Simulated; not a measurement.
C$_{4}$H$_{12}$Si (charge +1): geometry relaxation (part 1 of 2)

C$_{4}$H$_{12}$Si, charge +1, multiplicity 2, computed with HF/STO-3G, UHF.

The geometry was optimised with HF/STO-3G. Figures and captions count atoms from 1; the log counts them from 0 in places.

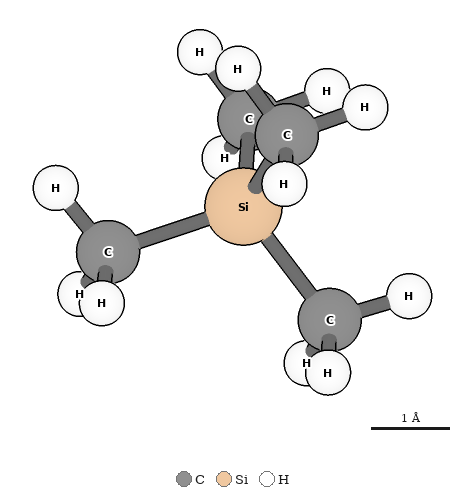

Fig. 1: The input geometry (ball-and-stick view, seen at a tilt). Bond lengths as drawn: C–H 1.08 Å and C–Si 1.86 Å.

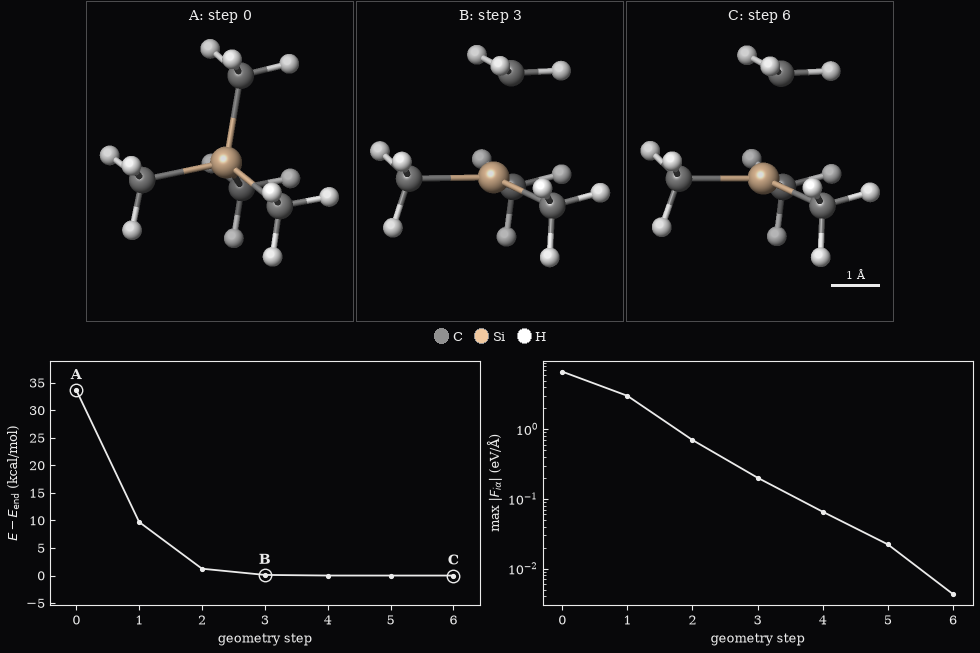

Fig. 2: Frames of the relaxation (ball-and-stick view, seen at a tilt) above the curves, on which the letters mark them (the first geometry is step 0 here and step 1 in the log).

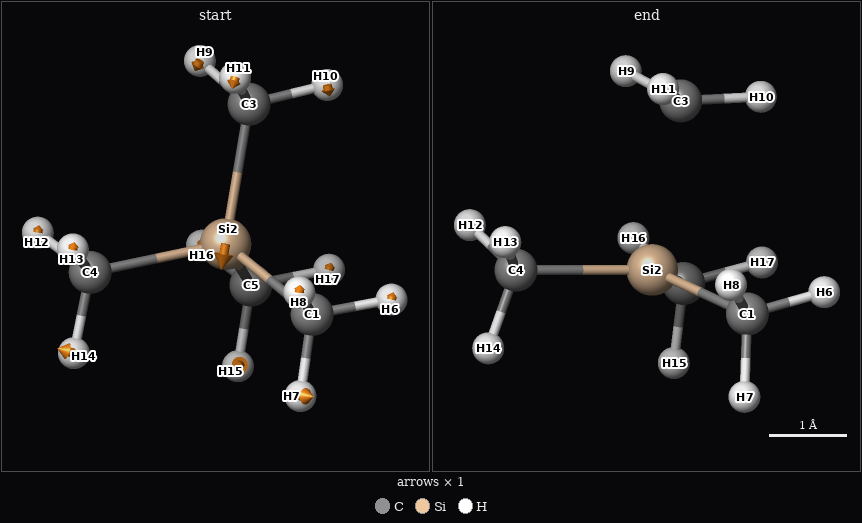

Fig. 3: Before (left) and after (right) the relaxation, at one scale (ball-and-stick view, seen at a tilt). The orange arrows give the displacements, at true length. Over 6 geometry steps the energy falls by 33.7 kcal/mol. Largest force component: 6.7 eV/Å at the start, 0.0043 eV/Å at the end. The largest move after the best rigid fit is that of Si2, 0.35 Å. By element the largest moves are Si 0.35 Å, H 0.24 Å, C 0.08 Å. Among the contacts that change: Si2–C3 1.864 → 2.253 Å, C1–Si2 1.864 → 1.850 Å. Among the angles that change: H9–C3–H10 107.5° → 116.6°, C1–Si2–C4 109.5° → 118.1°, Si2–C1–H7 111.4° → 108.4°. (Atoms are counted from 1 in the order of the input.)

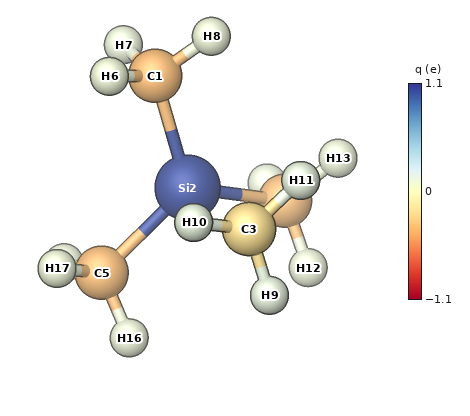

Fig. 4: Mulliken charges, as the colour of each atom (ball-and-stick view, seen at a tilt; atoms are numbered from 1 in the order of the input). By element: C −0.38 to −0.20, Si +1.01 and H +0.10 to +0.13 e.

The input that produced these results follows, with the program's output.

The input
```yaml
crystal:
  periodic: [false, false, false]
  atoms:
    - {symbol: C, position_ang: [-0.366876, 0.853279, -1.615692]}
    - {symbol: Si, position_ang: [0.000001, -0.000008, -0.000017]}
    - {symbol: C, position_ang: [1.611311, 0.636462, 0.686782]}
    - {symbol: C, position_ang: [0.127950, -1.837580, -0.282973]}
    - {symbol: C, position_ang: [-1.372377, 0.347839, 1.211876]}
    - {symbol: H, position_ang: [-0.447307, 1.924820, -1.486655]}
    - {symbol: H, position_ang: [-1.298857, 0.506127, -2.042560]}
    - {symbol: H, position_ang: [0.412495, 0.670901, -2.344143]}
    - {symbol: H, position_ang: [1.855510, 0.159150, 1.626919]}
    - {symbol: H, position_ang: [1.570551, 1.703273, 0.864468]}
    - {symbol: H, position_ang: [2.431370, 0.451260, 0.005222]}
    - {symbol: H, position_ang: [0.340546, -2.364764, 0.638007]}
    - {symbol: H, position_ang: [0.918039, -2.074900, -0.983513]}
    - {symbol: H, position_ang: [-0.793465, -2.240310, -0.683124]}
    - {symbol: H, position_ang: [-2.324752, -0.010216, 0.842962]}
    - {symbol: H, position_ang: [-1.190042, -0.134267, 2.163529]}
    - {symbol: H, position_ang: [-1.474068, 1.408964, 1.398933]}
basis:
  gaussian: {orbitals: STO-3G}
total_charge: 1
magnetization: {spin_polarized: true, initial_magnetization: 1}
hamiltonian: {xc: hf}
relax: {}
```

Command:
```bash
dft run run.yaml --threads 1 --pin off --max-ram 3480MiB --events-out events.jsonl --progress --plain --runs-dir runs
```

The program's output
```
The last accepted step is kept in runs//last_step.txt (removed where the run ends without a failure and the disk answers)
Functional definition: HF
  name "HF"
  exchange = exact_x
  correlation = 0
589 factors; integrals over basis functions are off by at most 2.0e-5 eV
mean field evaluation 1: about -12025.2238 eV, gradient 1.2e1 eV
mean field evaluation 2: about -12025.3454 eV, gradient 1.2e1 eV
mean field evaluation 4: about -12026.5906 eV, gradient 1.5e0 eV
mean field evaluation 8: about -12026.6507 eV, gradient 2.7e-1 eV
mean field evaluation 16: about -12026.5639 eV, gradient 3.2e-1 eV
mean field evaluation 32: about -12026.6522 eV, gradient 3.4e-2 eV
mean field evaluation 64: about -12026.3159 eV, gradient 4.1e0 eV
mean field evaluation 96: about -12026.5376 eV, gradient 6.0e-1 eV
mean field evaluation 128: about -12026.6441 eV, gradient 4.1e-1 eV
mean field evaluation 160: about -12026.5673 eV, gradient 9.9e-2 eV
mean field evaluation 192: about -12026.6436 eV, gradient 1.6e-1 eV
mean field evaluation 224: about -12026.5266 eV, gradient 5.0e-1 eV
mean field evaluation 256: about -12026.5926 eV, gradient 3.0e-1 eV
mean field -12026.65254657 eV, -441.9713291287 hartree, gradient 2.5e-5 eV, S^2 0.759005; 6 other end points of the search recorded, 0 dependent functions left out
the calculation of the forces begins
reference -12026.65254657 eV, -441.9713291287 hartree; 25, 24 occupied and 16, 17 virtual orbitals, 589 factors
relax step   1: F+E_penalty+E_count = -12026.65254657 eV  Δ(F+E_penalty+E_count) = +0.000e0 eV  max|allowed force component| = 6.706e0 eV/Å  Δτ_max = 0.0000 Å  (446 SCF iters, accepted)
these checks for a lower state are left out or cut short: starts, cluster_reference, orbital_swaps, neighbouring_geometries, increment
589 factors; integrals over basis functions are off by at most 3.4e-5 eV
mean field evaluation 288: about -12027.3451 eV, gradient 5.1e0 eV
mean field -12027.69066349 eV, -442.0094792217 hartree, gradient 2.3e-5 eV, S^2 0.758186; 1 other end points of the search recorded, 0 dependent functions left out
the calculation of the forces begins
reference -12027.69066349 eV, -442.0094792217 hartree; 25, 24 occupied and 16, 17 virtual orbitals, 589 factors
relax step   2: F+E_penalty+E_count = -12027.69066349 eV  Δ(F+E_penalty+E_count) = -1.038e0 eV  max|allowed force component| = 3.018e0 eV/Å  Δτ_max = 0.1945 Å  (41 SCF iters, accepted)
these checks for a lower state are left out or cut short: starts, cluster_reference, orbital_swaps, neighbouring_geometries, increment
589 factors; integrals over basis functions are off by at most 2.8e-5 eV
mean field -12028.05822124 eV, -442.0229867199 hartree, gradient 2.2e-5 eV, S^2 0.757908; 0 other end points of the search recorded, 0 dependent functions left out
the calculation of the forces begins
reference -12028.05822124 eV, -442.0229867199 hartree; 25, 24 occupied and 16, 17 virtual orbitals, 589 factors
relax step   3: F+E_penalty+E_count = -12028.05822124 eV  Δ(F+E_penalty+E_count) = -3.676e-1 eV  max|allowed force component| = 7.007e-1 eV/Å  Δτ_max = 0.1069 Å  (33 SCF iters, accepted)
these checks for a lower state are left out or cut short: starts, cluster_reference, orbital_swaps, neighbouring_geometries, increment
589 factors; integrals over basis functions are off by at most 2.8e-5 eV
mean field -12028.10709980 eV, -442.0247829739 hartree, gradient 2.3e-5 eV, S^2 0.757847; 0 other end points of the search recorded, 0 dependent functions left out
the calculation of the forces begins
reference -12028.10709980 eV, -442.0247829739 hartree; 25, 24 occupied and 16, 17 virtual orbitals, 589 factors
relax step   4: F+E_penalty+E_count = -12028.10709980 eV  Δ(F+E_penalty+E_count) = -4.888e-2 eV  max|allowed force component| = 2.015e-1 eV/Å  Δτ_max = 0.0729 Å  (33 SCF iters, accepted)
these checks for a lower state are left out or cut short: starts, cluster_reference, orbital_swaps, neighbouring_geometries, increment
589 factors; integrals over basis functions are off by at most 2.9e-5 eV
mean field evaluation 320: about -12028.1119 eV, gradient 2.5e-5 eV
mean field -12028.11189937 eV, -442.0249593547 hartree, gradient 2.5e-5 eV, S^2 0.757740; 0 other end points of the search recorded, 0 dependent functions left out
the calculation of the forces begins
reference -12028.11189937 eV, -442.0249593547 hartree; 25, 24 occupied and 16, 17 virtual orbitals, 589 factors
relax step   5: F+E_penalty+E_count = -12028.11189937 eV  Δ(F+E_penalty+E_count) = -4.800e-3 eV  max|allowed force component| = 6.553e-2 eV/Å  Δτ_max = 0.0239 Å  (25 SCF iters, accepted)
these checks for a lower state are left out or cut short: starts, cluster_reference, orbital_swaps, neighbouring_geometries, increment
589 factors; integrals over basis functions are off by at most 3.0e-5 eV
mean field -12028.11210744 eV, -442.0249670012 hartree, gradient 2.3e-5 eV, S^2 0.757784; 0 other end points of the search recorded, 0 dependent functions left out
the calculation of the forces begins
reference -12028.11210744 eV, -442.0249670012 hartree; 25, 24 occupied and 16, 17 virtual orbitals, 589 factors
relax step   6: F+E_penalty+E_count = -12028.11210744 eV  Δ(F+E_penalty+E_count) = -2.081e-4 eV  max|allowed force component| = 2.229e-2 eV/Å  Δτ_max = 0.0059 Å  (27 SCF iters, accepted)
these checks for a lower state are left out or cut short: starts, cluster_reference, orbital_swaps, neighbouring_geometries, increment
589 factors; integrals over basis functions are off by at most 3.0e-5 eV
mean field -12028.11213129 eV, -442.0249678775 hartree, gradient 2.3e-5 eV, S^2 0.757748; 0 other end points of the search recorded, 0 dependent functions left out
the calculation of the forces begins
reference -12028.11213129 eV, -442.0249678775 hartree; 25, 24 occupied and 16, 17 virtual orbitals, 589 factors
```

Time and hardware: the run behind this (17 atoms in its input) took 13 s (wall time) on one thread of Arm Neoverse V2. The host was shared with other jobs. The program was a development build.
